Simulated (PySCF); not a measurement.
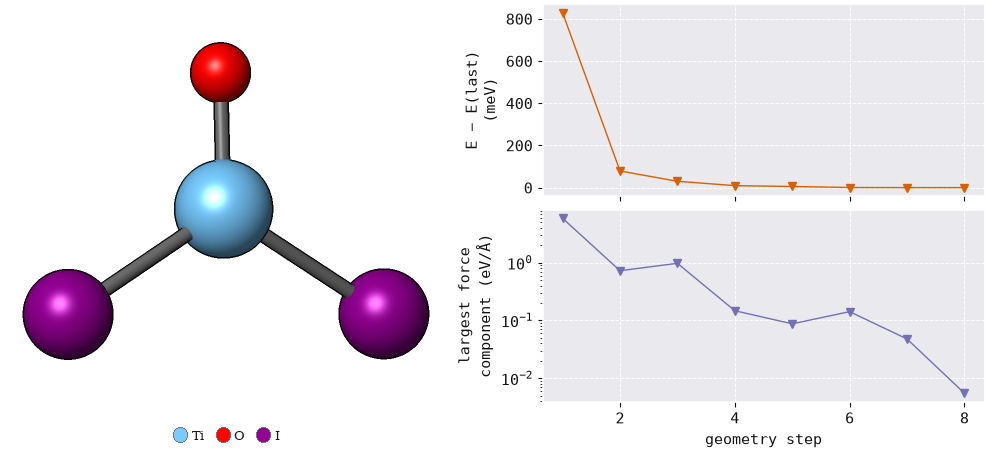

Beside the plot: the molecule at the start.

History of a geometry optimisation. The start has point group C2v, which is kept. A held symmetry can leave a saddle point.

TiOI2 molecule; PySCF, RKS-based PBE0, Ti def2-SVP, O def2-SVP, I def2-SVP with ECP28; non-relativistic Hamiltonian with scalar-relativistic core potentials; density fitting.

Q: How did the optimisation end?

A: The optimisation met its thresholds at geometry 8, counting the start as the first. The energy fell by about 830 meV from the first step to the last. The largest force component goes from about 5.9 eV/Å at the start to 5 × 10⁻³ eV/Å at the end.

Timing: the PySCF run behind this (4 atoms in its input) needed 2.5 min (wall time) on 4 threads (processor not recorded).
